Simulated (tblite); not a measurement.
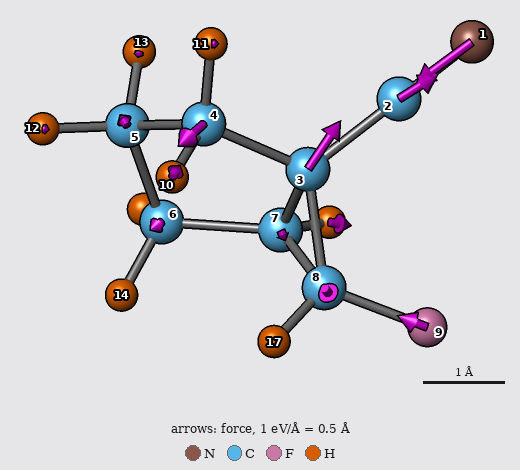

Starting geometry of C$_{7}$H$_{8}$FN with the computed forces as purple arrows. A ball-and-stick model, seen at a tilt.

Method: tblite, GFN2-xTB geometry optimisation, gas phase. 

Is this structure relaxed? If not, where do the atoms go?

Answer. It isn't relaxed: the largest force vector, on the N atom, is 1.76 eV/Å. The final displacements have little in common with the starting forces (cosine between the two patterns 0.23). The largest moves after the best rigid fit, 0.12 Å, are those of H atoms. By element the largest moves are H 0.12 Å, F 0.10 Å, N 0.08 Å, C 0.07 Å. Among the contacts that change: C–F 1.382 → 1.357 Å, C–C 1.438 → 1.417 Å, C–H 1.112 → 1.092 Å, C–C 1.494 → 1.511 Å. Among the angles between lasting bonds that change: C–C–H 115.2° → 119.5°, C–C–C 119.9° → 115.7°, C–C–C 121.1° → 117.0°. The energy falls by 10.8 kJ/mol in 53 geometry steps. Cost: 0.33 s on 1 thread of Arm Neoverse V1, with other jobs on the host.
